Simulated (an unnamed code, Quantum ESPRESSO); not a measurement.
# Tuning the work function of Pt(100), part 3 of 7

Aim: how a monolayer of each of several elements shifts the work function of Pt(100).

Quantum ESPRESSO 7.5; plane-wave DFT, PBE, GBRV ultrasoft pseudopotentials; geometry by the unnamed code with PAW datasets.

So far. Step 3 (Ground state, clean face): The run needed 26 iterations to bring the estimated error under 1e-07 Ry; the largest force on any atom, held or free, is 0.38 eV/Å. Step 3 (Ground state, clean face): Inside the slab this potential holds the local part of the pseudopotentials, which can be repulsive at the nuclei; only its value in the vacuum has a meaning of its own.

## (4) Projections on atomic orbitals, clean face

projwfc.x splits the states by atom and orbital; the spilling says how much the atomic basis misses.

The input, clean.pdos.in:

```
&projwfc
  prefix = 'clean.esm'
  outdir = './out'
  filpdos = 'clean.pdos'
  Emin = -13.705
  Emax = -1.705
  DeltaE = 0.1
  ngauss = 0
  degauss = 0.01
/
```

Run with:

```
$ OMP_NUM_THREADS=1 mpirun -n 4 projwfc.x -in clean.pdos.in > clean.pdos.out
```

Numbers of over 12 decimals in the logs are rounded to 6 here.

Log:

```text
[banner, memory and clock lines left out]
Program PROJWFC v.7.5 starts

          URL

     ./out/clean.esm.save/

     IMPORTANT: XC functional enforced from input :
     Exchange-correlation= PBE
                           (   1   4   3   4   0   0   0)
     Any further DFT definition will be discarded
     Please, verify this is what you really want

     negative rho (up, down):  9.055E-01 0.000E+00

     Gaussian broadening (read from input): ngauss,degauss=   0    0.010000

     Calling projwave ....
     one sub-group per band group will be used

     linear algebra parallelized on   4 procs

  Problem Sizes
  natomwfc =           60
  nx       =           30
  nbnd     =           48
  nkstot   =           21
  npwx     =         1386
  nkb      =           90

     Atomic states used for projection
     (read from pseudopotential files):

     state #   1: atom   1 (Pt ), wfc  1 (l=1 m= 1)
     state #   2: atom   1 (Pt ), wfc  1 (l=1 m= 2)
     state #   3: atom   1 (Pt ), wfc  1 (l=1 m= 3)
     state #   4: atom   1 (Pt ), wfc  2 (l=2 m= 1)
     state #   5: atom   1 (Pt ), wfc  2 (l=2 m= 2)
     state #   6: atom   1 (Pt ), wfc  2 (l=2 m= 3)
     state #   7: atom   1 (Pt ), wfc  2 (l=2 m= 4)
     state #   8: atom   1 (Pt ), wfc  2 (l=2 m= 5)
     state #   9: atom   1 (Pt ), wfc  3 (l=0 m= 1)
     state #  10: atom   1 (Pt ), wfc  4 (l=1 m= 1)
     state #  11: atom   1 (Pt ), wfc  4 (l=1 m= 2)
     state #  12: atom   1 (Pt ), wfc  4 (l=1 m= 3)
     state #  13: atom   2 (Pt ), wfc  1 (l=1 m= 1)
     state #  14: atom   2 (Pt ), wfc  1 (l=1 m= 2)
     state #  15: atom   2 (Pt ), wfc  1 (l=1 m= 3)
     state #  16: atom   2 (Pt ), wfc  2 (l=2 m= 1)
     state #  17: atom   2 (Pt ), wfc  2 (l=2 m= 2)
     state #  18: atom   2 (Pt ), wfc  2 (l=2 m= 3)
     state #  19: atom   2 (Pt ), wfc  2 (l=2 m= 4)
     state #  20: atom   2 (Pt ), wfc  2 (l=2 m= 5)
     state #  21: atom   2 (Pt ), wfc  3 (l=0 m= 1)
     state #  22: atom   2 (Pt ), wfc  4 (l=1 m= 1)
     state #  23: atom   2 (Pt ), wfc  4 (l=1 m= 2)
     state #  24: atom   2 (Pt ), wfc  4 (l=1 m= 3)
     state #  25: atom   3 (Pt ), wfc  1 (l=1 m= 1)
     state #  26: atom   3 (Pt ), wfc  1 (l=1 m= 2)
     state #  27: atom   3 (Pt ), wfc  1 (l=1 m= 3)
     state #  28: atom   3 (Pt ), wfc  2 (l=2 m= 1)
     state #  29: atom   3 (Pt ), wfc  2 (l=2 m= 2)
     state #  30: atom   3 (Pt ), wfc  2 (l=2 m= 3)
     state #  31: atom   3 (Pt ), wfc  2 (l=2 m= 4)
     state #  32: atom   3 (Pt ), wfc  2 (l=2 m= 5)
     state #  33: atom   3 (Pt ), wfc  3 (l=0 m= 1)
     state #  34: atom   3 (Pt ), wfc  4 (l=1 m= 1)
     state #  35: atom   3 (Pt ), wfc  4 (l=1 m= 2)
     state #  36: atom   3 (Pt ), wfc  4 (l=1 m= 3)
     state #  37: atom   4 (Pt ), wfc  1 (l=1 m= 1)
     state #  38: atom   4 (Pt ), wfc  1 (l=1 m= 2)
     state #  39: atom   4 (Pt ), wfc  1 (l=1 m= 3)
     state #  40: atom   4 (Pt ), wfc  2 (l=2 m= 1)
     state #  41: atom   4 (Pt ), wfc  2 (l=2 m= 2)
     state #  42: atom   4 (Pt ), wfc  2 (l=2 m= 3)
     state #  43: atom   4 (Pt ), wfc  2 (l=2 m= 4)
     state #  44: atom   4 (Pt ), wfc  2 (l=2 m= 5)
     state #  45: atom   4 (Pt ), wfc  3 (l=0 m= 1)
     state #  46: atom   4 (Pt ), wfc  4 (l=1 m= 1)
     state #  47: atom   4 (Pt ), wfc  4 (l=1 m= 2)
     state #  48: atom   4 (Pt ), wfc  4 (l=1 m= 3)
     state #  49: atom   5 (Pt ), wfc  1 (l=1 m= 1)
     state #  50: atom   5 (Pt ), wfc  1 (l=1 m= 2)
     state #  51: atom   5 (Pt ), wfc  1 (l=1 m= 3)
     state #  52: atom   5 (Pt ), wfc  2 (l=2 m= 1)
     state #  53: atom   5 (Pt ), wfc  2 (l=2 m= 2)
     state #  54: atom   5 (Pt ), wfc  2 (l=2 m= 3)
     state #  55: atom   5 (Pt ), wfc  2 (l=2 m= 4)
     state #  56: atom   5 (Pt ), wfc  2 (l=2 m= 5)
     state #  57: atom   5 (Pt ), wfc  3 (l=0 m= 1)
     state #  58: atom   5 (Pt ), wfc  4 (l=1 m= 1)
     state #  59: atom   5 (Pt ), wfc  4 (l=1 m= 2)
     state #  60: atom   5 (Pt ), wfc  4 (l=1 m= 3)

[... projections of each state ...]
Lowdin Charges:

     Atom #   1: total charge =  15.9696, s =  0.4483,
     Atom #   1: total charge =  15.9696, p =  6.7832, pz=  2.1816, px=  2.3008, py=  2.3008,
     Atom #   1: total charge =  15.9696, d =  8.7381, dz2=  1.8369, dxz=  1.7568, dyz=  1.7568, dx2-y2=  1.5815, dxy=  1.8062,
     Atom #   2: total charge =  16.0115, s =  0.3536,
     Atom #   2: total charge =  16.0115, p =  7.0267, pz=  2.3615, px=  2.3326, py=  2.3326,
     Atom #   2: total charge =  16.0115, d =  8.6311, dz2=  1.8312, dxz=  1.6458, dyz=  1.6458, dx2-y2=  1.6712, dxy=  1.8372,
     Atom #   3: total charge =  15.9820, s =  0.3506,
     Atom #   3: total charge =  15.9820, p =  6.9950, pz=  2.3350, px=  2.3300, py=  2.3300,
     Atom #   3: total charge =  15.9820, d =  8.6363, dz2=  1.8163, dxz=  1.6631, dyz=  1.6631, dx2-y2=  1.6837, dxy=  1.8100,
     Atom #   4: total charge =  16.0141, s =  0.3567,
     Atom #   4: total charge =  16.0141, p =  7.0188, pz=  2.3565, px=  2.3311, py=  2.3311,
     Atom #   4: total charge =  16.0141, d =  8.6387, dz2=  1.8236, dxz=  1.6562, dyz=  1.6562, dx2-y2=  1.6569, dxy=  1.8457,
     Atom #   5: total charge =  15.9696, s =  0.4498,
     Atom #   5: total charge =  15.9696, p =  6.7825, pz=  2.1812, px=  2.3006, py=  2.3006,
     Atom #   5: total charge =  15.9696, d =  8.7373, dz2=  1.8327, dxz=  1.7605, dyz=  1.7605, dx2-y2=  1.5785, dxy=  1.8051,
     Spilling Parameter:   0.0007

Note: The following floating-point exceptions are signalling: IEEE_DIVIDE_BY_ZERO IEEE_UNDERFLOW_FLAG
Note: The following floating-point exceptions are signalling: IEEE_DIVIDE_BY_ZERO IEEE_UNDERFLOW_FLAG
Note: The following floating-point exceptions are signalling: IEEE_DIVIDE_BY_ZERO IEEE_UNDERFLOW_FLAG
Note: The following floating-point exceptions are signalling: IEEE_DIVIDE_BY_ZERO IEEE_UNDERFLOW_FLAG
```

Hardware: 4 MPI ranks of Arm Neoverse V2, shared host.

Read from the output:

| Quantity | Value |
| --- | --- |
| spilling of the projection | 7.00e-4 |

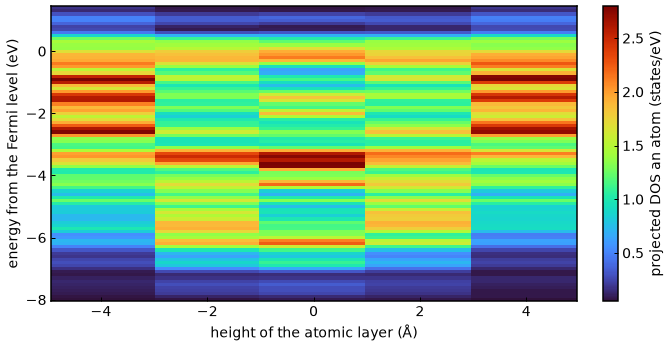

Projected DOS an atom over height of the atomic layer and energy from the Fermi level. Columns are the atomic layers from the bottom up.

The atomic orbitals miss 0.1 % of the occupied states; for empty states the projections can miss much more.

## (5) Geometry from the unnamed code, Cu overlayer

Level of this step: plane-wave DFT, PBE, unnamed-code PAW (unnamed code).

System of this step: Pt(100), 5 layers, one monolayer of Cu on hollow sites. The cell holds 6 atoms: 5 Pt and 1 Cu. Its edges and angles: a = 2.772 Å, b = 2.772 Å, c = 26.840 Å, α = 90.0°, β = 90.0°, γ = 90.0°. It derives from Pt. Vacuum lies along c.

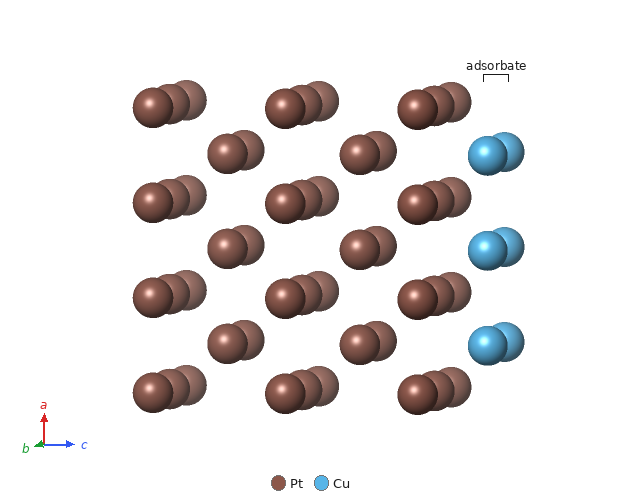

The cell of this step (platinum brown, copper blue). 3×2×1 cells are drawn. Some periodic images of atoms are drawn too.

The input, input.yaml:

```yaml
crystal:
  lattice:
    - [2.7718585823, 0.0, 0.0]
    - [0.0, 2.7718585823, 0.0]
    - [0.0, 0.0, 26.84]
  atoms:
    - { symbol: Pt, position: [0.0, 0.0, 0.3092399404] }
    - { symbol: Pt, position: [0.5, 0.5, 0.3822652757] }
    - { symbol: Pt, position: [0.0, 0.0, 0.455290611] }
    - { symbol: Pt, position: [0.5, 0.5, 0.5283159463] }
    - { symbol: Pt, position: [0.0, 0.0, 0.6013412817] }
    - { symbol: Cu, position: [0.5, 0.5, 0.6694405941] }
kpoints:
  mp_grid: { grid: [10, 10, 1] }
hamiltonian:
  xc: pbe
scf:
  occupations: { method: fermi_dirac, width: 0.1 }
  convergence: { dr2_threshold: 1.0e-08 }
efield:
  axis: 3
  dipole_correction: true
  ramp_position: 0.97
  ramp_width: 0.04
relax:
  f_tol: 0.01
  constraints: [{ sites: [0, 1, 2] }]
output:
  write_potential: true
  write_density: true
  volumetric_format: npy
```

Run with:

```
$ dft run input.yaml --threads 4 --pin off --max-ram 8192MiB --backend cpu --events-out ev --progress --plain --runs-dir out
```

Log:

```text
[...]
Crystal: 6 atoms, lattice volume = 206.217 Å³
Basis set: ecut = 420 eV, 4101 PW (Γ), exchange–correlation on 40×40×360 points (8 copies of the dense FFT grid, shifted against one another)
Bands: 66, of which v1, the nominal top of the filled ones, is band 55 counted from 1 (54 counted from 0)
Symmetry: 8 space group operations
[...]
F+E_penalty+E_count = -69238.91725898 eV   max|allowed force component| = 1.514e-3 eV/Å
  atoms:
    - { symbol: Pt, position: [0.0, 0.0, 0.309240] }
    - { symbol: Pt, position: [0.5, 0.5, 0.382265] }
    - { symbol: Pt, position: [0.0, 0.0, 0.455291] }
    - { symbol: Pt, position: [0.5, 0.5, 0.530793] }
    - { symbol: Pt, position: [1.041889810873695e-17, 0.0, 0.606879] }
    - { symbol: Cu, position: [0.5, 0.5, 0.671022] }
[key lines of the parts left out:]
SCF converged after 8 iterations
Free energy (F): -69238.917259 eV
Fermi energy:    6.599366 eV
Dipole field:    D = 0.046636 V/Å  (p = 0.053148 e·Å, saw-weighted, corrected)
Work function:   Φ+ = 4.3805 eV   Φ− = 5.6322 eV
```

The job ended after 23 s (4 threads; peak memory 0.67 GiB).

Relaxation path:

| step | energy less that of the first step (eV) | largest force component (eV/Å) |
| --- | --- | --- |
| 1 | 0.0000 | 1.0195 |
| 2 | -0.0585 | 0.1824 |
| 3 | -0.0630 | 0.0320 |
| 4 | -0.0631 | 0.0015 |

The atoms that moved most (Å):

| atom | dx | dy | dz | length |
| --- | --- | --- | --- | --- |
| Pt5 | 0.000 | 0.000 | 0.149 | 0.149 |
| Pt4 | 0.000 | 0.000 | 0.066 | 0.066 |
| Cu6 | 0.000 | 0.000 | 0.042 | 0.042 |

The relaxation lowers the energy by 11 meV an atom. Held were the atoms numbered 1, 2 and 3; the forces quoted are those on the free ones.

Read from the output:

| Item | Value |
| --- | --- |
| free energy | -69238.9173 eV |
| energy at zero smearing | -69238.7761 eV |
| smearing term TS | 0.2823 eV |
| Fermi energy | 6.599 eV |
| work function of the upper face | 4.380 eV |
| work function of the lower face | 5.632 eV |
| dipole along the normal | 0.05315 e·Å |

## (6) Ground state, Cu overlayer

Level of this step: plane-wave DFT, PBE, GBRV ultrasoft pseudopotentials (Quantum ESPRESSO 7.5).

The input, Cu.esm.in:

```
&control
  prefix = 'Cu.esm'
  outdir = './out'
  pseudo_dir = './pseudo'
  calculation = 'scf'
  tprnfor = .true.
/
&system
  ibrav = 0
  nat = 6
  ntyp = 2
  ecutwfc = 40
  ecutrho = 200
  occupations = 'smearing'
  smearing = 'mv'
  degauss = 0.02
  assume_isolated = 'esm'
  esm_bc = 'bc1'
/
&electrons
  conv_thr = 1e-07
  mixing_beta = 0.4
  electron_maxstep = 120
  mixing_mode = 'local-TF'
/
ATOMIC_SPECIES
  Pt  195.0840  pt_pbe_v1.4.uspp.F.UPF
  Cu  63.5460  cu_pbe_v1.2.uspp.F.UPF
CELL_PARAMETERS angstrom
  2.77185858230000 0.00000000000000 0.00000000000000
  0.00000000000000 2.77185858230000 0.00000000000000
  0.00000000000000 0.00000000000000 26.84000000000000
ATOMIC_POSITIONS crystal
  Pt  0.000000000000 0.000000000000 -0.180890929427
  Pt  0.500000000000 0.500000000000 -0.107865594127
  Pt  0.000000000000 0.000000000000 -0.034840258827
  Pt  0.500000000000 0.500000000000 0.040662325172
  Pt  0.000000000000 0.000000000000 0.116748528153
  Cu  0.500000000000 0.500000000000 0.180890929427
K_POINTS automatic
  10 10 1 0 0 0
```

Run with:

```
$ OMP_NUM_THREADS=1 mpirun -n 4 pw.x -nk 4 -in Cu.esm.in > Cu.esm.out
```

Log:

```text
[banner, memory and clock lines left out]
Program PWSCF v.7.5 starts

          URL

     Message from routine setup:
     using ibrav=0 with symmetry is DISCOURAGED, use correct ibrav instead

     G-vector sticks info

     bravais-lattice index     =            0
     lattice parameter (alat)  =       5.2381  a.u.
     unit-cell volume          =    1391.6219 (a.u.)^3
     number of atoms/cell      =            6
     number of atomic types    =            2
     number of electrons       =        99.00
     number of Kohn-Sham states=           60
     kinetic-energy cutoff     =      40.0000  Ry
     charge density cutoff     =     200.0000  Ry
     scf convergence threshold =      1.0E-07
     mixing beta               =       0.4000
     number of iterations used =            8  local-TF  mixing
     Exchange-correlation= SLA  PW   PBE  PBE
                           (   1   4   3   4   0   0   0)

     Effective Screening Medium Method
     Boundary Conditions: Vacuum-Slab-Vacuum
     total charge in unit cell        =   0.0000
     grid points for fit at edges     =        4

     celldm(1)=   5.238054  celldm(2)=   0.000000  celldm(3)=   0.000000
     celldm(4)=   0.000000  celldm(5)=   0.000000  celldm(6)=   0.000000

     crystal axes: (cart. coord. in units of alat)
               a(1) = (   1.000000   0.000000   0.000000 )
               a(2) = (   0.000000   1.000000   0.000000 )
               a(3) = (   0.000000   0.000000   9.683034 )

     reciprocal axes: (cart. coord. in units 2 pi/alat)
               b(1) = (  1.000000  0.000000  0.000000 )
               b(2) = (  0.000000  1.000000  0.000000 )
               b(3) = (  0.000000  0.000000  0.103273 )

     PseudoPot. # 1 for Pt read from file:
     ./pseudo/pt_pbe_v1.4.uspp.F.UPF
     Pseudo is Ultrasoft + core correction, Zval = 16.0
     Generated by new atomic code, or converted to UPF format
     Using radial grid of  985 points,  6 beta functions with:
                l(1) =   0
                l(2) =   0
                l(3) =   1
                l(4) =   1
                l(5) =   2
                l(6) =   2
     Q(r) pseudized with  8 coefficients,  rinner =    1.300   1.300   1.300
                                                       1.300   1.300

     PseudoPot. # 2 for Cu read from file:
     ./pseudo/cu_pbe_v1.2.uspp.F.UPF
     Pseudo is Ultrasoft + core correction, Zval = 19.0
     Generated by new atomic code, or converted to UPF format
     Using radial grid of  867 points,  6 beta functions with:
                l(1) =   0
                l(2) =   0
                l(3) =   1
                l(4) =   1
                l(5) =   2
                l(6) =   2
     Q(r) pseudized with  8 coefficients,  rinner =    1.150   1.150   1.150
                                                       1.150   1.150

[...]
estimated scf accuracy    <    8197.31579363 Ry

     iteration #  5     ecut=    40.00 Ry     beta= 0.40
     Davidson diagonalization with overlap
     ethr =  1.00E-02,  avg # of iterations = 51.5

     negative rho (up, down):  4.451E+00 0.000E+00

     total energy              =   -3129.94155252 Ry
     estimated scf accuracy    <   32045.18673347 Ry

     iteration #  6     ecut=    40.00 Ry     beta= 0.40
     Davidson diagonalization with overlap
     ethr =  1.00E-02,  avg # of iterations =  6.6

     negative rho (up, down):  3.951E+00 0.000E+00

     total energy              =   -2900.46603738 Ry
     estimated scf accuracy    <   34010.87339006 Ry

     iteration #  7     ecut=    40.00 Ry     beta= 0.40
     Davidson diagonalization with overlap
     ethr =  1.00E-02,  avg # of iterations =  1.0

     negative rho (up, down):  6.876E+00 0.000E+00

     total energy              =   -2604.53279659 Ry
     estimated scf accuracy    <   32459.19861226 Ry

     iteration #  8     ecut=    40.00 Ry     beta= 0.40
     Davidson diagonalization with overlap
     ethr =  1.00E-02,  avg # of iterations =  2.1

     negative rho (up, down):  4.488E+00 0.000E+00

     total energy              =   -3389.60425253 Ry
     estimated scf accuracy    <   32355.88925970 Ry

     iteration #  9     ecut=    40.00 Ry     beta= 0.40
     Davidson diagonalization with overlap
     ethr =  1.00E-02,  avg # of iterations =  2.1

     negative rho (up, down):  5.691E+00 0.000E+00

     total energy              =   -3679.88646599 Ry
     estimated scf accuracy    <   33686.68446620 Ry

     iteration # 10     ecut=    40.00 Ry     beta= 0.40
     Davidson diagonalization with overlap
     ethr =  1.00E-02,  avg # of iterations =  1.8

     negative rho (up, down):  1.575E+01 0.000E+00

     total energy              =   -2785.16710814 Ry
     estimated scf accuracy    <   33283.22416042 Ry

     iteration # 11     ecut=    40.00 Ry     beta= 0.40
     Davidson diagonalization with overlap
     c_bands:  2 eigenvalues not converged
     ethr =  1.00E-02,  avg # of iterations = 11.7

     negative rho (up, down):  7.323E+01 0.000E+00

     total energy              =  -23546.44263357 Ry
     estimated scf accuracy    <   35401.79229269 Ry

     iteration # 12     ecut=    40.00 Ry     beta= 0.40
     Davidson diagonalization with overlap
     c_bands:  4 eigenvalues not converged
     c_bands:  4 eigenvalues not converged
     c_bands:  2 eigenvalues not converged
     c_bands:  3 eigenvalues not converged
     ethr =  1.00E-02,  avg # of iterations = 30.3

     negative rho (up, down):  3.570E+01 0.000E+00

     total energy              =   -5819.23827053 Ry
     estimated scf accuracy    <   28471.60919712 Ry

     iteration # 13     ecut=    40.00 Ry     beta= 0.40
     Davidson diagonalization with overlap
     c_bands:  1 eigenvalues not converged
     c_bands:  2 eigenvalues not converged
     c_bands:  1 eigenvalues not converged
     ethr =  1.00E-02,  avg # of iterations = 15.9

     negative rho (up, down):  1.024E+02 0.000E+00

     total energy              =   -5267.30104636 Ry
     estimated scf accuracy    <   33292.82871826 Ry

     iteration # 14     ecut=    40.00 Ry     beta= 0.40
     Davidson diagonalization with overlap
     c_bands: 15 eigenvalues not converged
[MPI's abort notice left out]

"abort". This may have caused other processes in the application to be
terminated by signals sent by prterun (as reported here).
```

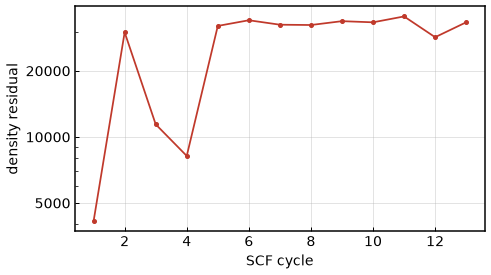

Residual by cycle in this run.

The run ended with an error.

After 13 cycles the residual stands at 33293.

The message is a late symptom: the SCF loop had diverged, with an estimated accuracy of 3.33e+04 Ry in its last cycle.

## (7) Relaxation with the unnamed code, Ag overlayer

Level of this step: plane-wave DFT, PBE, unnamed-code PAW (unnamed code).

System of this step: Pt(100), 5 layers, one monolayer of Ag on hollow sites. The cell holds 6 atoms: 5 Pt and 1 Ag. Its edges and angles: a = 2.772 Å, b = 2.772 Å, c = 26.840 Å, α = 90.0°, β = 90.0°, γ = 90.0°. It derives from Pt. Vacuum lies along c.

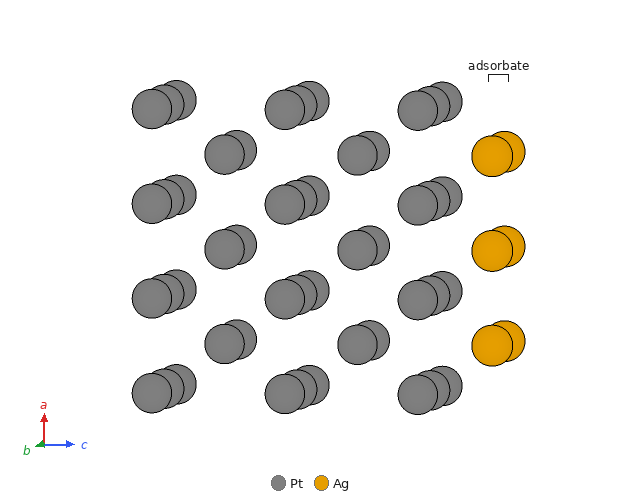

The cell of this step (platinum grey, silver orange). 3×2×1 cells are drawn. Some periodic images of atoms are drawn too.

input.yaml is the input of step 5 with these lines changed:

```diff
@@ -11,3 +11,3 @@
     - { symbol: Pt, position: [0.0, 0.0, 0.6013412817] }
-    - { symbol: Cu, position: [0.5, 0.5, 0.6694405941] }
+    - { symbol: Ag, position: [0.5, 0.5, 0.6763628503] }
 kpoints:
```

Run with:

```
$ dft run input.yaml --threads 4 --pin off --max-ram 8192MiB --backend cpu --events-out ev --progress --plain --runs-dir out
```

Log:

```text
[...]
Crystal: 6 atoms, lattice volume = 206.217 Å³
Basis set: ecut = 420 eV, 4101 PW (Γ), exchange–correlation on 40×40×360 points (8 copies of the dense FFT grid, shifted against one another)
Bands: 66, of which v1, the nominal top of the filled ones, is band 55 counted from 1 (54 counted from 0)
Symmetry: 8 space group operations
[...]
F+E_penalty+E_count = -70204.40273017 eV   max|allowed force component| = 3.585e-4 eV/Å
  atoms:
    - { symbol: Pt, position: [0.0, 0.0, 0.309240] }
    - { symbol: Pt, position: [0.5, 0.5, 0.382265] }
    - { symbol: Pt, position: [0.0, 0.0, 0.455291] }
    - { symbol: Pt, position: [0.5, 0.5, 0.530818] }
    - { symbol: Pt, position: [9.143946107526407e-18, 0.0, 0.606202] }
    - { symbol: Ag, position: [0.5, 0.5, 0.684988] }
[key lines of the parts left out:]
SCF converged after 7 iterations
Free energy (F): -70204.402730 eV
Fermi energy:    7.144801 eV
Dipole field:    D = 0.044242 V/Å  (p = 0.050419 e·Å, saw-weighted, corrected)
Work function:   Φ+ = 4.4492 eV   Φ− = 5.6367 eV
```

It took 22 s on 4 threads; peak memory 0.67 GiB.

Relaxation path:

| step | energy less that of the first step (eV) | largest force component (eV/Å) |
| --- | --- | --- |
| 1 | 0.0000 | 0.5498 |
| 2 | -0.0527 | 0.1730 |
| 3 | -0.0577 | 0.0206 |
| 4 | -0.0577 | 0.0004 |

The atoms that moved most (Å):

| atom | dx | dy | dz | length |
| --- | --- | --- | --- | --- |
| Ag6 | 0.000 | 0.000 | 0.231 | 0.231 |
| Pt5 | 0.000 | 0.000 | 0.130 | 0.130 |
| Pt4 | 0.000 | 0.000 | 0.067 | 0.067 |

Final coordinates:

```xyz
6
Lattice="2.7719 0.0000 0.0000 0.0000 2.7719 0.0000 0.0000 0.0000 26.8400" Properties=species:S:1:pos:R:3
Pt    0.0000    0.0000    8.3000
Pt    1.3859    1.3859   10.2600
Pt    0.0000    0.0000   12.2200
Pt    1.3859    1.3859   14.2472
Pt    0.0000    0.0000   16.2705
Ag    1.3859    1.3859   18.3851
```

The relaxation lowers the energy by 10 meV an atom. Held were the atoms numbered 1, 2 and 3; the forces quoted are those on the free ones.

Numbers from this step:

```
free energy                     : -70204.4027 eV
energy at zero smearing         : -70204.2675 eV
smearing term TS                : 0.2704 eV
Fermi energy                    : 7.145 eV
work function of the upper face : 4.449 eV
work function of the lower face : 5.637 eV
dipole along the normal         : 0.05042 e·Å
```

(Continued in part 4 of 7.)

[Logs are printed without paths, hosts, clocks, repeated set-up lines and the standing remarks that a program may print on its own settings, such as how far it seeks lower states.]

[Hosts, paths, dates, database ids (printed as entryN), source tags and the programs' standing remarks are cut or masked in the printed files.]

[Maps of the electrostatic potential energy from the unnamed code leave out the sawtooth potential of an applied field or a dipole correction, so their vacuum need not be flat; planar profiles and work functions include it.]
